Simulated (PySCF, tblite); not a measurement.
# C₄H₁₂AsBO: geometry, infrared bands and NMR shifts

Wanted: the infrared bands and NMR shifts of C₄H₁₂AsBO (`C=CCCO[BH2-][AsH3+]`), by calculation.

Programs: tblite 0.8.0 and PySCF 2.14.0, with density-fitted response routines of our own. Each step states its level of theory. These are calculated values for one molecule in the gas phase, unless marked as measured. Atoms count from 0, in the outputs and in this text.

## 1. Starting geometry

19 atoms, charge 0, multiplicity 1; geometry from: force field or distance geometry start.

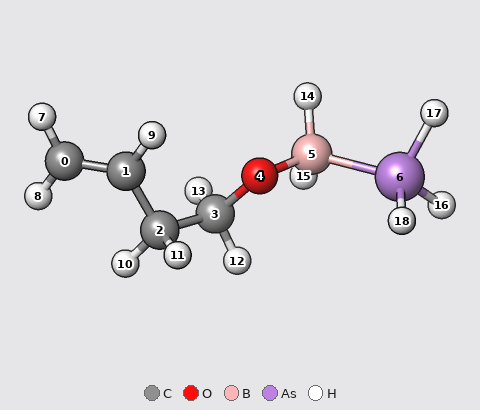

As it starts; carbon grey, oxygen red, boron pink, arsenic purple, hydrogen white, atoms numbered.

## 2. Relaxing the molecule with GFN2-xTB

Job settings and geometry (Å):

```
{"job": {"kind": "relax", "xc": "GFN2-xTB", "basis": "xTB"}, "charge": 0, "multiplicity": 1}
C     -0.490300     3.313500     1.445100
C     -0.469600     1.967800     1.428200
C     -1.342900     1.187600     0.493200
C     -0.514400     0.350300    -0.457800
O      0.268000    -0.579500     0.276700
B      1.172300    -1.346300    -0.560400
As     0.985000    -3.355300    -0.434800
H      0.174700     3.835900     2.160400
H     -1.156100     3.856900     0.776200
H      0.208400     1.427000     2.129700
H     -2.047400     1.873900    -0.033400
H     -1.993000     0.517400     1.122900
H     -1.251500    -0.191900    -1.111200
H      0.103000     0.990300    -1.106400
H      2.300000    -1.046300    -0.213500
H      0.996800    -0.995000    -1.686600
H      0.941000    -4.020000    -1.860500
H      2.304400    -3.922100     0.224200
H     -0.198300    -3.854800     0.431000
```

The run is started by

```console
> OMP_NUM_THREADS=1 python probes_run.py task.json out
```

The driver reads the jobs from task.json and runs them one after another.

The program printed:

```text
step      E/eV     max force
  0    -606.14607    2.182
  1    -606.38972    1.661
  2    -606.67448    1.155
  3    -606.84380    0.968
  4    -606.98835    0.682
  5    -607.06338    0.567
  6    -607.12059    0.477
  7    -607.15836    0.617
  8    -607.20759    0.762
  9    -607.26489    0.720
 10    -607.33320    0.843
 11    -607.40841    0.971
 12    -607.49578    0.944
 13    -607.59496    0.804
 14    -607.68802    0.657
 15    -607.74681    0.623
 16    -607.78044    0.480
 17    -607.80219    0.335
 18    -607.81730    0.269
 19    -607.83093    0.304
 20    -607.84504    0.266
 21    -607.85805    0.314
 22    -607.86663    0.243
 23    -607.87119    0.155
 24    -607.87425    0.121
 25    -607.87678    0.107
 26    -607.87808    0.079
 27    -607.87895    0.072
 28    -607.87991    0.094
 29    -607.88128    0.129
 30    -607.88269    0.108
 31    -607.88377    0.075
 32    -607.88468    0.091
 33    -607.88586    0.113
 34    -607.88766    0.137
 35    -607.89028    0.153
 36    -607.89369    0.150
 37    -607.89778    0.145
 38    -607.90207    0.146
 39    -607.90589    0.142
 40    -607.90900    0.136
 41    -607.91228    0.145
 42    -607.91698    0.169
 43    -607.92315    0.223
 44    -607.93020    0.234
 45    -607.93487    0.238
 46    -607.93892    0.429
 47    -607.94633    0.243
 48    -607.95290    0.220
 49    -607.96822    0.205
 50    -607.97599    0.371
 51    -607.98605    0.207
 52    -607.99423    0.184
 53    -608.00278    0.187
 54    -608.00713    0.227
 55    -608.01252    0.202
 56    -608.02090    0.250
 57    -608.02696    0.210
 58    -608.03657    0.192
 59    -608.04081    0.147
 60    -608.04431    0.122
 61    -608.04819    0.148
 62    -608.05283    0.207
 63    -608.05119    0.421
 64    -608.06148    0.181
 65    -608.06524    0.126
 66    -608.07327    0.180
 67    -608.07806    0.210
 68    -608.08732    0.271
 69    -608.09860    0.258
 70    -608.11411    0.266
 71    -608.12493    0.282
 72    -608.13471    0.250
 73    -608.13898    0.525
 74    -608.15077    0.202
 75    -608.15748    0.123
 76    -608.16506    0.188
 77    -608.16854    0.188
 78    -608.17228    0.118
 79    -608.17582    0.128
 80    -608.17768    0.110
 81    -608.17970    0.101
 82    -608.18164    0.110
 83    -608.18407    0.118
 84    -608.18707    0.153
 85    -608.18975    0.162
 86    -608.19235    0.182
 87    -608.19509    0.211
 88    -608.20026    0.188
 89    -608.20604    0.241
 90    -608.21248    0.206
 91    -608.21818    0.224
 92    -608.22405    0.237
 93    -608.23036    0.250
 94    -608.23634    0.279
 95    -608.24185    0.192
 96    -608.24663    0.218
 97    -608.25153    0.236
 98    -608.25607    0.153
 99    -608.26019    0.141
100    -608.26337    0.148
101    -608.26848    0.164
102    -608.27278    0.153
103    -608.27602    0.137
104    -608.27812    0.150
105    -608.28005    0.119
106    -608.28237    0.101
107    -608.28516    0.085
108    -608.28676    0.109
109    -608.28813    0.100
110    -608.28910    0.081
111    -608.29006    0.081
112    -608.29101    0.091
113    -608.29182    0.073
114    -608.29240    0.063
115    -608.29294    0.061
116    -608.29359    0.059
117    -608.29445    0.084
118    -608.29555    0.075
119    -608.29679    0.078
120    -608.29792    0.054
121    -608.29864    0.062
122    -608.29900    0.039
123    -608.29919    0.026
124    -608.29934    0.023
125    -608.29947    0.022
126    -608.29960    0.024
127    -608.29974    0.031
128    -608.29988    0.028
129    -608.29999    0.022
130    -608.30007    0.019
131    -608.30016    0.022
132    -608.30029    0.029
133    -608.30045    0.030
134    -608.30062    0.027
135    -608.30076    0.024
136    -608.30088    0.018
137    -608.30099    0.018
138    -608.30107    0.015
139    -608.30113    0.014
140    -608.30116    0.012
141    -608.30119    0.011
142    -608.30124    0.016
143    -608.30131    0.025
144    -608.30142    0.034
145    -608.30160    0.039
146    -608.30186    0.038
147    -608.30222    0.036
148    -608.30260    0.036
149    -608.30291    0.030
150    -608.30309    0.030
151    -608.30320    0.026
152    -608.30329    0.021
153    -608.30338    0.020
154    -608.30348    0.021
155    -608.30358    0.020
156    -608.30367    0.019
157    -608.30375    0.025
158    -608.30384    0.029
159    -608.30396    0.028
160    -608.30408    0.023
161    -608.30418    0.019
162    -608.30425    0.019
163    -608.30430    0.015
164    -608.30435    0.015
165    -608.30439    0.015
166    -608.30441    0.011
167    -608.30442    0.007
```

Step by step: (not every step is listed)

| step | energy from step 0 (eV) | largest force (eV/Å) |
| --- | --- | --- |
| 0 | 0.0000 | 2.1823 |
| 1 | -0.2437 | 1.6615 |
| 2 | -0.5284 | 1.1547 |
| 3 | -0.6977 | 0.9682 |
| 4 | -0.8423 | 0.6819 |
| 5 | -0.9173 | 0.5667 |
| 6 | -0.9745 | 0.4774 |
| 7 | -1.0123 | 0.6173 |
| 8 | -1.0615 | 0.7617 |
| 23 | -1.7251 | 0.1549 |
| 38 | -1.7560 | 0.1463 |
| 53 | -1.8567 | 0.1866 |
| 68 | -1.9412 | 0.2710 |
| 83 | -2.0380 | 0.1179 |
| 98 | -2.1100 | 0.1526 |
| 113 | -2.1458 | 0.0727 |
| 128 | -2.1538 | 0.0279 |
| 143 | -2.1552 | 0.0250 |
| 158 | -2.1578 | 0.0287 |
| 162 | -2.1582 | 0.0191 |
| 163 | -2.1582 | 0.0152 |
| 164 | -2.1583 | 0.0154 |
| 165 | -2.1583 | 0.0148 |
| 166 | -2.1583 | 0.0109 |
| 167 | -2.1584 | 0.0070 |

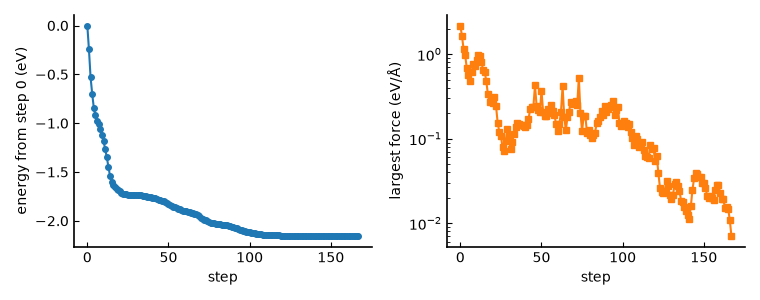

Energy and largest force along the relaxation.

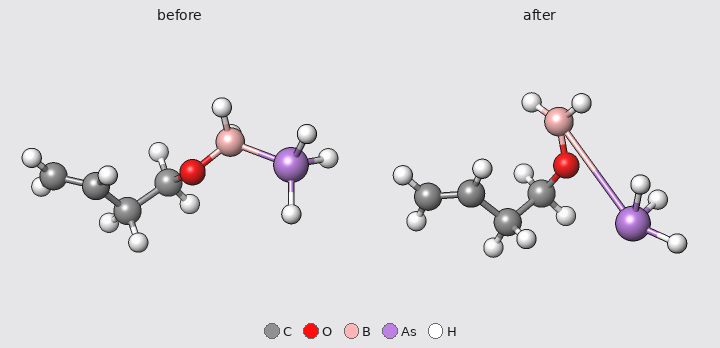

The geometry before (left) and after (right).

Close pairs (by a distance rule), those that changed most:

| bond | before (Å) | after (Å) | change (Å) |
| --- | --- | --- | --- |
| B5–As6 | 2.022 | 3.830 | +1.808 |
| O4–B5 | 1.451 | 1.323 | -0.129 |
| As6–H17 | 1.580 | 1.486 | -0.094 |
| As6–H16 | 1.574 | 1.491 | -0.083 |
| B5–H14 | 1.217 | 1.171 | -0.046 |
| As6–H18 | 1.549 | 1.510 | -0.039 |
| C1–H9 | 1.115 | 1.082 | -0.033 |
| C0–H7 | 1.108 | 1.076 | -0.031 |

The final coordinates are the input of the step that follows.

## 3. Vibrational analysis with GFN2-xTB

Job settings and geometry (Å):

```
{"job": {"kind": "ir", "xc": "GFN2-xTB", "basis": "xTB"}, "charge": 0, "multiplicity": 1}
C     -0.625021     2.940696     1.366528
C     -0.260768     1.683839     1.197022
C     -1.106801     0.645595     0.530641
C     -0.455841     0.140398    -0.763464
O      0.712408    -0.593600    -0.471591
B      1.940268    -0.127765    -0.629820
As    -0.299465    -3.117843     0.212866
H      0.016853     3.662344     1.841998
H     -1.589162     3.299755     1.043837
H      0.712217     1.342471     1.526131
H     -2.089426     1.054047     0.291142
H     -1.230232    -0.214195     1.197952
H     -1.146522    -0.543797    -1.273135
H     -0.223659     0.984308    -1.423249
H      2.804418    -0.847055    -0.301796
H      2.149723     0.941726    -1.083898
H      0.089762    -3.326326    -1.211250
H      1.113905    -3.310094     0.629938
H     -0.522461    -4.605253     0.343017
```

The program printed:

```text
mode    cm-1     km/mol
  1      33.0      0.03
  2      45.0      0.67
  3      52.6      0.44
  4      69.9      0.52
  5      98.9      0.91
  6     116.5      6.74
  7     128.7      2.56
  8     221.7      0.87
  9     227.6      0.85
 10     266.0      1.94
 11     353.5      0.23
 12     410.9      6.74
 13     428.6      1.28
 14     525.4      1.96
 15     662.8      3.40
 16     842.4      1.94
 17     876.7      9.41
 18     890.7    112.85
 19     901.3     13.42
 20     931.7      1.44
 21     976.4     45.88
 22    1003.3    221.69
 23    1024.5     10.11
 24    1031.2    118.23
 25    1040.7    100.79
 26    1047.3     41.29
 27    1058.4     17.08
 28    1129.8      8.40
 29    1174.0      7.95
 30    1194.5     13.09
 31    1232.5     10.29
 32    1276.7      1.15
 33    1315.4      4.61
 34    1320.4     47.93
 35    1357.2    180.69
 36    1413.4      2.24
 37    1448.5      1.85
 38    1455.2      2.24
 39    1719.3     10.09
 40    1886.2    854.93
 41    1995.1    703.74
 42    2032.7    537.34
 43    2539.1    165.41
 44    2637.0    148.06
 45    2895.4     44.44
 46    2917.9     20.99
 47    2938.7     55.92
 48    2995.5     25.51
 49    3059.1     29.94
 50    3096.5     26.43
 51    3127.2     42.51
```

The strongest bands and the atoms that carry them (share of the mass-weighted mode):

| cm⁻¹ | km/mol | atoms |
| --- | --- | --- |
| 1003 | 221.7 | H17 40 %, H16 37 %, H18 19 % |
| 1031 | 118.2 | H17 38 %, H16 31 %, H18 30 % |
| 1357 | 180.7 | B5 39 %, O4 34 %, H12 14 % |
| 1886 | 854.9 | H18 99 % |
| 1995 | 703.7 | H16 97 % |
| 2033 | 537.3 | H17 97 % |
| 2539 | 165.4 | H15 92 % |
| 2637 | 148.1 | H14 90 % |

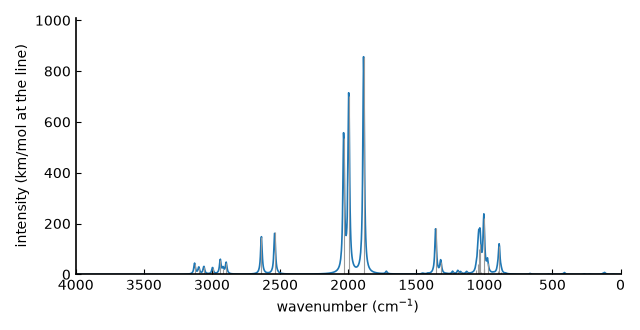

The infrared spectrum from these modes, unscaled. Lines are broadened to a width of 14 cm⁻¹ (Lorentzian).

The optimised geometry no longer has the bonds of the starting formula, so what follows describes that rearranged structure.

## 4. Nuclear shieldings: PBE0/pcSseg-1

Settings changed since step 3:

```diff
@@ -1,2 +1,2 @@
-{"job": {"kind": "ir", "xc": "GFN2-xTB", "basis": "xTB"}, "charge": 0, "multiplicity": 1}
+{"job": {"kind": "nmr", "xc": "PBE0", "basis": "pcSseg-1"}, "charge": 0, "multiplicity": 1}
 C     -0.625021     2.940696     1.366528
```

With the program's defaults for keys left out, this is: GIAO PBE0/pcSseg-1 NMR shielding, non-relativistic, gas phase.

The program printed:

```text
coarse grid: 68080 points
cycle   1  E = -2494.6328904086  dE = -3.083e-01  |g| = 8.756e-01  |ddm| = 3.654e+00
cycle   2  E = -2494.5547627200  dE =  7.813e-02  |g| = 9.881e-01  |ddm| = 1.090e+00
cycle   3  E = -2494.7018861661  dE = -1.471e-01  |g| = 2.698e-01  |ddm| = 8.309e-01
cycle   4  E = -2494.7139965196  dE = -1.211e-02  |g| = 5.306e-02  |ddm| = 1.799e-01
cycle   5  E = -2494.7143959810  dE = -3.995e-04  |g| = 1.158e-02  |ddm| = 4.946e-02
cycle   6  E = -2494.7144255797  dE = -2.960e-05  |g| = 4.638e-03  |ddm| = 1.515e-02
cycle   7  E = -2494.7144307640  dE = -5.184e-06  |g| = 1.268e-03  |ddm| = 4.444e-03
final grid: 144792 points
cycle   8  E = -2494.7144695542  dE =  5.203e-07  |g| = 1.986e-03  |ddm| = 3.274e-03
cycle   9  E = -2494.7144677383  dE =  1.816e-06  |g| = 3.342e-03  |ddm| = 4.019e-03
cycle  10  E = -2494.7144705473  dE = -2.809e-06  |g| = 1.850e-04  |ddm| = 2.487e-03
cycle  11  E = -2494.7144705566  dE = -9.307e-09  |g| = 2.953e-05  |ddm| = 2.175e-04
cycle  12  E = -2494.7144705567  dE = -1.201e-10  |g| = 8.078e-06  |ddm| = 1.991e-05
converged SCF energy = -2494.7144705567

GIAO shielding tensors (ppm)
atom      isotropic    diamagn.    paramagn.     s11        s22        s33       span
  0 C       63.234     252.220    -188.985    -49.046     81.256    157.494    206.540
  1 C       43.003     257.351    -214.348    -86.030     46.353    168.688    254.719
  2 C      145.760     248.103    -102.343    134.905    149.321    153.055     18.151
  3 C      107.820     246.434    -138.614     78.573     94.811    150.076     71.503
  4 O      102.317     399.132    -296.815   -119.311     90.084    336.177    455.487
  5 B       55.422     198.012    -142.590     21.637     44.460    100.169     78.533
  6 As    1960.398    2875.193    -914.795   1861.439   1989.536   2030.220    168.780
  7 H       26.289      28.727      -2.438     23.245     25.184     30.437      7.192
  8 H       26.222      30.322      -4.100     22.638     25.542     30.485      7.846
  9 H       25.541      33.036      -7.495     22.471     23.951     30.201      7.730
 10 H       29.757      31.969      -2.212     25.704     29.019     34.547      8.843
 11 H       28.465      30.480      -2.015     23.936     28.144     33.314      9.377
 12 H       26.769      30.995      -4.225     22.966     27.965     29.378      6.412
 13 H       27.793      31.831      -4.037     23.948     27.864     31.568      7.620
 14 H       26.801      32.233      -5.432     25.105     26.297     29.001      3.897
 15 H       26.601      32.031      -5.431     24.786     26.333     28.684      3.898
 16 H       29.652      29.629       0.023     22.553     25.264     41.139     18.586
 17 H       29.529      29.911      -0.382     21.778     25.031     41.779     20.002
 18 H       29.635      27.831       1.804     22.236     23.146     43.524     21.288
```

Run time: 69 s. Hardware: 1 thread of Intel Xeon at 2.70GHz, shared host; peak memory 0.85 GiB.

The references, computed at this level on geometries of the same kind, shield at (ppm): 1H TMS 31.72, 13C TMS 186.9, 17O H2O 336.1, 11B BF3·OEt2 100.1, 75As AsH3 1989. Their shielding less the atom's gives the shift. The references are single molecules in the gas phase, so shifts against H2O, NH3, PH3, H3PO4 or CFCl3 are not on the usual liquid scales and can be off by tens of ppm. Shifts against hydride references such as AlH4− lie on their own scale. Each atom is listed at this fixed geometry, with no averaging over motion; a spectrum would average atoms that exchange fast.

| atoms | σ (ppm) | δ (ppm) |
| --- | --- | --- |
| C1 | 43.0 | 143.9 |
| C0 | 63.2 | 123.7 |
| C3 | 107.8 | 79.1 |
| C2 | 145.8 | 41.2 |
| H9 | 25.54 | 6.18 |
| H8 | 26.22 | 5.50 |
| H7 | 26.29 | 5.43 |
| H15 | 26.60 | 5.12 |
| H12 | 26.77 | 4.95 |
| H14 | 26.80 | 4.92 |
| H13 | 27.79 | 3.92 |
| H11 | 28.46 | 3.25 |
| H17 | 29.53 | 2.19 |
| H18 | 29.64 | 2.08 |
| H16 | 29.65 | 2.06 |
| H10 | 29.76 | 1.96 |
| O4 | 102.3 | 233.8 |
| B5 | 55.4 | 44.6 |
| As6 | 1960 | 28 |

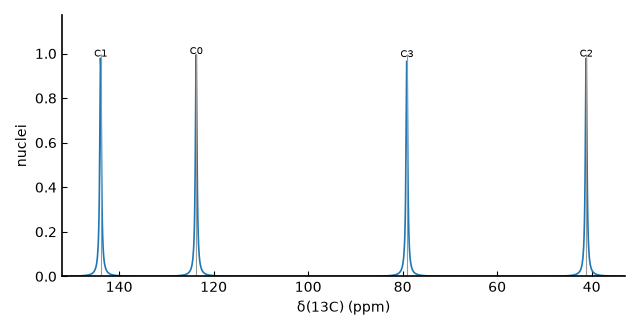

13C lines at the computed shifts, without couplings. Lines are broadened to a width of 0.41 ppm (Lorentzian).

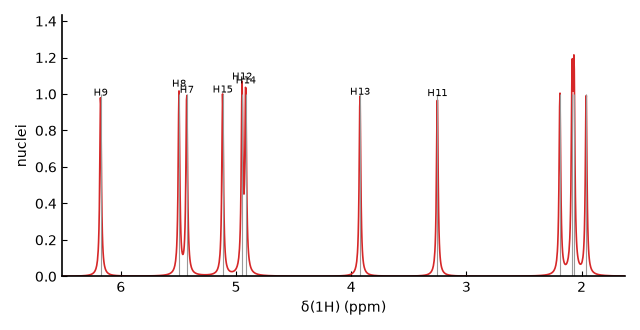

1H lines at the computed shifts, without couplings. Lines are broadened to a width of 0.02 ppm (Lorentzian).

The run also stored atomic charges by several schemes (e):

| atoms | Mulliken | IAO | Hirshfeld | ESP fit |
| --- | --- | --- | --- | --- |
| C0 | -0.14 | -0.32 | -0.10 | -0.57 |
| C1 | -0.27 | -0.13 | -0.04 | 0.02 |
| C2 | -0.19 | -0.27 | -0.07 | -0.06 |
| C3 | 0.07 | -0.04 | 0.02 | -0.18 |
| O4 | -0.50 | -0.34 | -0.12 | -0.06 |
| B5 | 0.24 | 0.12 | 0.16 | 0.25 |
| As6 | -0.15 | 0.07 | 0.10 | -0.06 |

Mulliken charges:

C0 -0.14; C1 -0.27; C2 -0.19; C3 0.07; O4 -0.50; B5 0.24; As6 -0.15; H7 0.12; H8 0.11; H9 0.12; H10 0.12; H11 0.16; H12 0.13; H13 0.13; H14 -0.03; H15 -0.04; H16 0.04; H17 0.05; H18 0.03

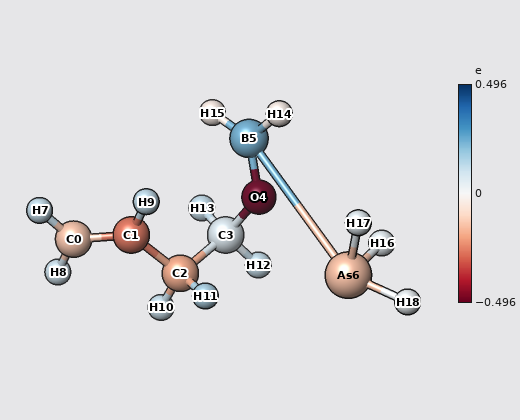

Mulliken charges, as colours on the atoms.

Mayer bond orders: C0–C1 1.99, C1–C2 1.03, C2–C3 1.02, C3–O4 0.84, O4–B5 1.25, B5–As6 0.00.

## 5. Summary of results

| quantity | value |
| --- | --- |
| strongest single infrared mode (GFN2-xTB) | 1886 cm⁻¹, 855 km/mol |
| zero-point energy (GFN2-xTB) | 90.7 kcal/mol |
| 13C shifts against TMS (PBE0/pcSseg-1) | 143.9, 123.7, 79.1, 41.2 ppm |
| 1H shifts against TMS (PBE0/pcSseg-1) | 6.18, 5.50, 5.43, 5.12, 4.95, 4.92, 3.92, 3.25, 2.19, 2.08, 2.06, 1.96 ppm |
| 17O shifts against H2O (PBE0/pcSseg-1) | 233.8 ppm |
| 11B shifts against BF3·OEt2 (PBE0/pcSseg-1) | 44.6 ppm |
| 75As shifts against AsH3 (PBE0/pcSseg-1) | 28 ppm |

What this shows: The optimisation took 167 steps and gained 2.158 eV; among the close pairs (by a distance rule), B5–As6 changed most, from 2.022 to 3.830 Å. All 51 modes are real, so the xTB geometry is a minimum. The strongest single mode, at 1886 cm⁻¹, moves mainly H18. GFN2-xTB is a fitted tight-binding method: band positions and strengths are rough. Its intensities can rank the bands wrongly. The structure rearranged or came apart on optimisation; the results belong to the end geometry, not to the formula as drawn. Shifts at one fixed geometry are not the observed spectrum, which averages over the motion. At PBE0/pcSseg-1: The largest span, 455 ppm, is at O4, where the paramagnetic term is -297 ppm. Spin-orbit coupling is left out, which matters for shieldings and couplings at and beside the heavy atoms.
